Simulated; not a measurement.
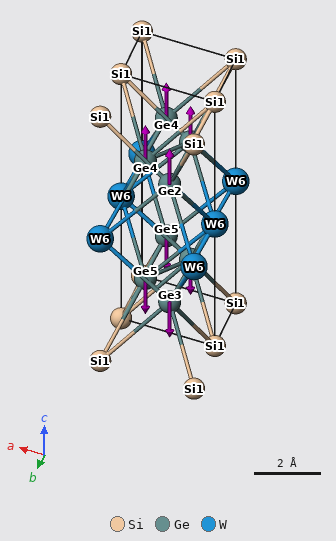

A relaxation of solid SiGe4W (a generated structure, set up in P6/mmm) (coarse preliminary run). The starting structure is drawn; purple arrows show the displacements (the part carried along by the change of the cell is left out), 50 times their true length.

The picture is a ball-and-stick view of the cell of the calculation, repeated 1 × 2 × 1 with one cell outlined, seen from a free direction.

Level of theory: DFT PBE, scalar-relativistic, plane waves, PAW.

The input:
```yaml
crystal:
  lattice:
    - [3.72767736, 0.0, 0.0]
    - [-1.86383868, 3.22826329, 0.0]
    - [0.0, 0.0, 7.96900247]
  atoms:
    - { symbol: Si, position: [0.0, 0.0, 0.0] }
    - { symbol: Ge, position: [0.33333333, 0.66666667, 0.74076873] }
    - { symbol: Ge, position: [0.33333333, 0.66666667, 0.25923127] }
    - { symbol: Ge, position: [0.66666667, 0.33333333, 0.74076873] }
    - { symbol: Ge, position: [0.66666667, 0.33333333, 0.25923127] }
    - { symbol: W, position: [0.0, 0.0, 0.5] }
basis:
  ecutwfc: 420
kpoints:
  mp_grid: { grid: [6, 6, 2] }
hamiltonian:
  xc: pbe
scf:
  occupations: { method: gaussian, width: 0.1 }
  lower_state_search: "off"
output:
  forces: true
  stress: true
  eigenvalues: true
relax:
  adjacent_minimum: "off"
  f_tol: 0.04
  max_steps: 70
  cell: { stress_tol: 0.4 }
```

Launched with:
```bash
dft run input.yaml --threads 1 --pin off --max-ram 2560MiB --backend cpu --events-out ev --progress --plain --runs-dir out
```

> What did the optimiser do to the structure, and how much energy did it gain?

The largest moves relative to the cell, 0.023 Å, are those of Ge2, Ge3, Ge4 and Ge5. Ge3 goes along −c. Si and W stay in place. The volume changes by +10.3 %, with a = b 3.728 → 4.997 Å (+34.1 %), c 7.969 → 4.893 Å (−38.6 %). Among the contacts that change: Ge2–Ge3 4.132 → 2.490 Å, Si1–W6 3.985 → 2.446 Å, Ge2–Ge3 (another image) 3.837 → 2.403 Å, Ge2–Ge4 2.152 → 2.885 Å. New near contacts form: Ge2–Ge3 (3.84 → 2.40 Å), Ge4–Ge5 (3.84 → 2.40 Å), Si1–W6 (3.98 → 2.45 Å). Bond angles that change, for instance: W6–Ge2–W6 80.5° → 106.2°, Ge4–Ge2–W6 138.3° → 157.4°, Ge4–Ge2–W6 68.1° → 62.5°. The space group stays P6/mmm (No. 191). After 15 accepted moves (19 points after the start) the energy has fallen by 1111 meV per atom. Largest force component: 0.088 eV/Å at the start, 0.0095 eV/Å at the end. The pressure goes from 30.64 to 0.13 GPa. The line search rejected the trial steps at points 10, 17 of the run, counted from 0. The SCF was repeated twice at an unchanged geometry on a basis and grid sized afresh for the cell, which shifted the energy by 82.8 meV per atom at most.

Limits of the set-up: the k-point mesh may be coarse for a cell with partly filled bands.

Run time: the PBE cell relaxation behind this (6 atoms in its input) took 55 s on one thread of Intel Xeon Gold 6455B (Sapphire Rapids), with a peak memory of 0.45 GiB. The host was shared, and the program was a development build.
